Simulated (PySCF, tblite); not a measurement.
# C4H13AlOSi: geometry, infrared bands and NMR shifts, part 2 of 2

tblite 0.8.0 and PySCF 2.14.0. Atoms count from 0. The steps go on from the part before.

### Step 4. Shielding tensors: PBE0/pcSseg-1

What the job is given:

```
{"job": {"kind": "nmr", "xc": "PBE0", "basis": "pcSseg-1"}, "charge": 0, "multiplicity": 1}
C      1.744667     1.293958    -0.707996
C      1.532224     0.045500    -1.109719
C      1.660018    -1.161447    -0.262016
Al     0.026278    -1.641864     0.863685
O     -1.111047    -0.113826     0.514798
C     -1.791579    -0.224982    -0.716962
Si    -1.156705     1.341776     1.340728
H      1.608135     2.138609    -1.363817
H      2.087726     1.513191     0.290965
H      1.198075    -0.125441    -2.128897
H      2.441204    -0.992619     0.497544
H      2.001035    -2.006956    -0.873849
H      0.154287    -1.467103     2.413549
H     -0.941392    -2.785483     0.399438
H     -1.436137     0.529799    -1.419761
H     -2.867046    -0.108712    -0.570239
H     -1.588913    -1.218764    -1.121511
H     -2.538320     1.456096     1.818347
H     -0.160131     1.165680     2.374219
H     -0.867528     2.373265     0.348161
```

With the program's defaults for keys left out, this is: GIAO PBE0/pcSseg-1 NMR shielding, non-relativistic, gas phase.

Output:

```text
coarse grid: 16744 points
cycle   1  E = -766.6791544440  dE =  4.624e-01  |g| = 6.310e-01  |ddm| = 3.821e+00
cycle   2  E = -766.6232963715  dE =  5.586e-02  |g| = 8.410e-01  |ddm| = 1.116e+00
cycle   3  E = -766.7635977144  dE = -1.403e-01  |g| = 1.004e-01  |ddm| = 6.858e-01
cycle   4  E = -766.7652978799  dE = -1.700e-03  |g| = 3.594e-02  |ddm| = 9.574e-02
cycle   5  E = -766.7655970448  dE = -2.992e-04  |g| = 7.935e-03  |ddm| = 3.520e-02
cycle   6  E = -766.7656103162  dE = -1.327e-05  |g| = 3.456e-03  |ddm| = 9.931e-03
cycle   7  E = -766.7656133028  dE = -2.987e-06  |g| = 7.892e-04  |ddm| = 3.489e-03
final grid: 149696 points
cycle   8  E = -766.8151522053  dE = -3.623e-05  |g| = 1.050e-02  |ddm| = 2.800e-02
cycle   9  E = -766.8151350724  dE =  1.713e-05  |g| = 1.424e-02  |ddm| = 1.588e-02
cycle  10  E = -766.8151742380  dE = -3.917e-05  |g| = 1.379e-03  |ddm| = 9.170e-03
cycle  11  E = -766.8151746597  dE = -4.217e-07  |g| = 1.957e-04  |ddm| = 1.267e-03
cycle  12  E = -766.8151746676  dE = -7.945e-09  |g| = 8.885e-05  |ddm| = 2.541e-04
cycle  13  E = -766.8151746693  dE = -1.688e-09  |g| = 3.993e-05  |ddm| = 1.104e-04
cycle  14  E = -766.8151746697  dE = -3.886e-10  |g| = 5.806e-06  |ddm| = 3.635e-05
converged SCF energy = -766.8151746697

GIAO shielding tensors (ppm)
atom      isotropic    diamagn.    paramagn.     s11        s22        s33       span
  0 C       76.391     257.470    -181.079    -32.551    103.996    157.728    190.279
  1 C       35.099     257.782    -222.683    -92.096     33.798    163.594    255.690
  2 C      165.926     251.941     -86.015    135.715    163.531    198.531     62.816
  3 Al     395.105     796.604    -401.499    367.445    398.813    419.058     51.612
  4 O      346.006     403.792     -57.786    323.145    353.100    361.774     38.629
  5 C      127.865     246.511    -118.646     94.893    104.760    183.943     89.050
  6 Si     367.458     881.040    -513.582    320.973    334.460    446.940    125.966
  7 H       26.863      31.977      -5.114     23.233     26.664     30.692      7.459
  8 H       26.819      33.710      -6.890     23.107     26.923     30.427      7.320
  9 H       25.147      33.377      -8.230     22.408     26.089     26.943      4.535
 10 H       29.648      31.414      -1.765     26.342     27.912     34.691      8.349
 11 H       30.211      30.081       0.130     26.445     27.696     36.491     10.046
 12 H       27.374      31.358      -3.984     24.062     26.107     31.952      7.890
 13 H       27.384      30.664      -3.279     24.108     25.921     32.124      8.016
 14 H       28.141      32.179      -4.038     24.315     26.688     33.420      9.105
 15 H       27.994      29.301      -1.307     23.918     25.168     34.896     10.978
 16 H       27.321      30.800      -3.478     23.327     26.204     32.432      9.106
 17 H       26.799      29.500      -2.701     23.092     24.840     32.466      9.374
 18 H       26.405      31.172      -4.767     22.813     25.703     30.699      7.887
 19 H       26.846      31.311      -4.465     23.105     26.845     30.587      7.482
```

It took 44 s on 1 thread of Arm Neoverse V1, shared host; peak memory 0.9 GiB.

The references, computed at this level on geometries of the same kind, shield at (ppm): ¹H TMS 31.72, ¹³C TMS 186.9, ²⁹Si TMS 349.2, ¹⁷O H2O 336.1, ²⁷Al AlH4- 490.0. Their shielding less the atom's gives the shift. The references are single molecules in the gas phase, so shifts against H2O, NH3, PH3, H3PO4 or CFCl3 are not on the usual liquid scales and can be off by tens of ppm. Shifts against hydride references such as AlH4− lie on their own scale. Atoms listed in one row are averaged.

```
        atoms                                  environment  σ (ppm)  δ (ppm)
           C1                                    alkene CH     35.1    151.8
           C0                         terminal =CH2 carbon     76.4    110.5
           C5                    methyl carbon bonded to O    127.9     59.1
           C2                 allylic sp3 CH2 bonded to Al    165.9     21.0
           H9                     hydrogen on an alkene CH    25.15     6.57
H17, H18, H19            hydrogen on a silicon bonded to O    26.68     5.03
           H8           hydrogen on a terminal =CH2 carbon    26.82     4.90
           H7           hydrogen on a terminal =CH2 carbon    26.86     4.85
     H12, H13      hydrogen on an aluminium bonded to C, O    27.38     4.34
H14, H15, H16      hydrogen on a methyl carbon bonded to O    27.82     3.90
     H10, H11  hydrogen on an allylic sp3 CH2 bonded to Al    29.93     1.79
          Al3                aluminium bonded to C, O, 2 H    395.1     94.9
           O4               donor oxygen of a Lewis adduct    346.0     -9.9
          Si6                     silicon bonded to O, 3 H    367.5    -18.3
```

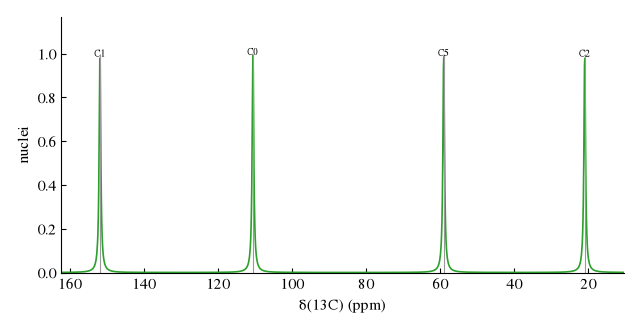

¹³C lines at the computed shifts, without couplings. Lines are broadened to a width of 0.52 ppm (Lorentzian).

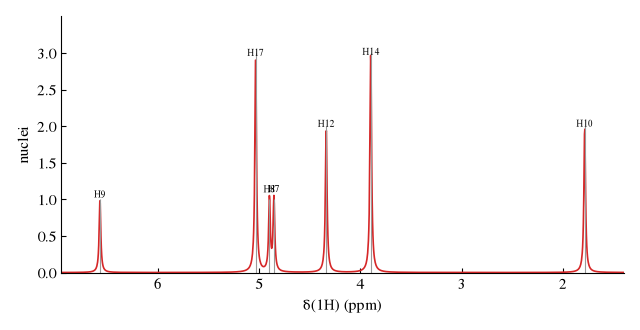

¹H lines at the computed shifts, without couplings. Lines are broadened to a width of 0.02 ppm (Lorentzian).

Charges from the same density, by scheme (e):

```
atoms  Mulliken    IAO  Hirshfeld  ESP fit
   C0     -0.22  -0.39      -0.14    -0.59
   C1     -0.24  -0.10      -0.04     0.04
   C2     -0.55  -0.61      -0.22    -0.52
  Al3      0.87   0.67       0.36     0.73
   O4     -0.77  -0.57      -0.13    -0.23
   C5     -0.02  -0.21      -0.01    -0.25
  Si6      0.69   0.85       0.42     0.53
```

Mulliken charges:

C0 -0.22; C1 -0.24; C2 -0.55; Al3 0.87; O4 -0.77; C5 -0.02; Si6 0.69; H7 0.11; H8 0.10; H9 0.10; H10 0.14; H11 0.13; H12 -0.28; H13 -0.28; H14 0.13; H15 0.14; H16 0.15; H17 -0.08; H18 -0.05; H19 -0.08

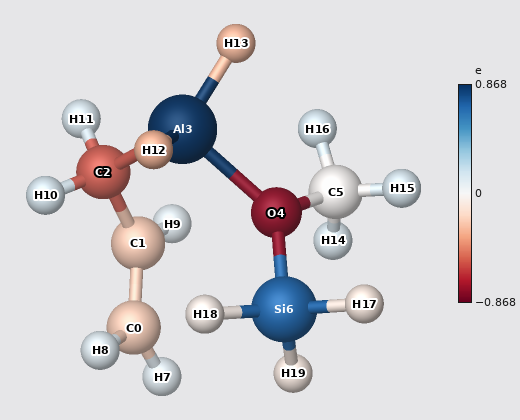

Mulliken charges, as colours on the atoms.

Mayer bond orders: C0–C1 1.91, C1–C2 1.08, C2–Al3 0.73, Al3–O4 0.29, O4–C5 0.81, O4–Si6 0.72.

The fields below are evaluated on a grid from the run's orbitals.

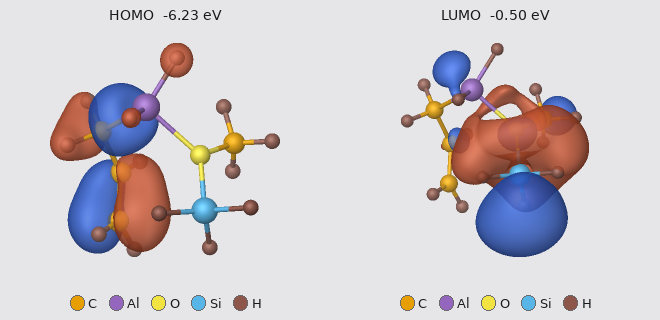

Frontier orbitals at PBE0/pcSseg-1; each surface holds 70 % of the orbital's density, blue and red mark the sign.

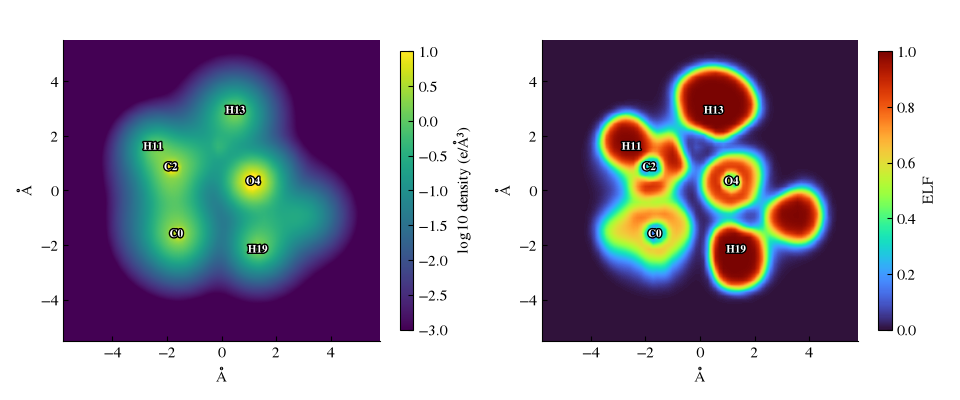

Density (left) and ELF (right) in a plane through or near 6 of the atoms.

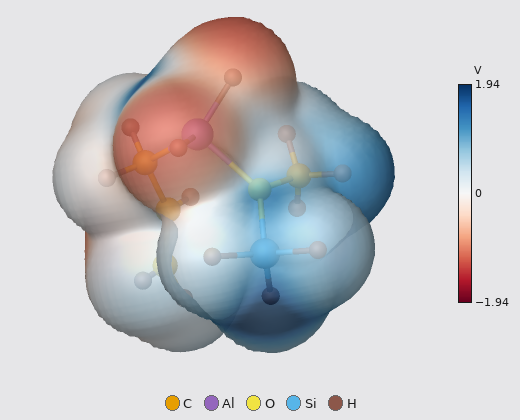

The potential that a unit positive charge feels on the 0.002 e/bohr³ surface, from -1.13 to 1.94 V.

### Step 5. Outcome

The summary covers parts 1 to 2.

| quantity | value |
| --- | --- |
| strongest single infrared mode (GFN2-xTB) | 1663 cm⁻¹, 498 km/mol |
| zero-point energy (GFN2-xTB) | 91.8 kcal/mol |
| ¹³C shifts against TMS (PBE0/pcSseg-1) | 151.8, 110.5, 59.1, 21.0 ppm |
| ¹H shifts against TMS (PBE0/pcSseg-1, means over atoms taken as alike) | 6.57, 5.03, 4.90, 4.85, 4.34, 3.90, 1.79 ppm |
| ²⁷Al shifts against AlH4- (PBE0/pcSseg-1) | 94.9 ppm |
| ¹⁷O shifts against H2O (PBE0/pcSseg-1) | -9.9 ppm |
| ²⁹Si shifts against TMS (PBE0/pcSseg-1) | -18.3 ppm |
| surface potential, least and greatest | -1.13 V and 1.94 V |

In words: The optimisation took 288 steps and gained 0.954 eV; among the close pairs (by a distance rule), Al3–O4 changed most, from 1.850 to 1.937 Å. All 54 modes are real, so the xTB geometry is a minimum. The strongest single mode, at 1663 cm⁻¹, moves mainly H13. GFN2-xTB is a fitted tight-binding method: band positions and strengths are rough. Its intensities can rank the bands wrongly. The most deshielded carbon is C1 (alkene CH), at 151.8 ppm: the olefinic region. H9 (hydrogen on an alkene CH) lies farthest downfield among hydrogen, at 6.57 ppm; olefinic region. At PBE0/pcSseg-1: The largest span, 256 ppm, is at C1, where the paramagnetic term is -223 ppm. At PBE0/pcSseg-1, counted by nearest atom on the grid, the HOMO lies on C0 28 %; C2 22 %, the LUMO on Si6 21 %; H17, H18, H19 about 16 % each.
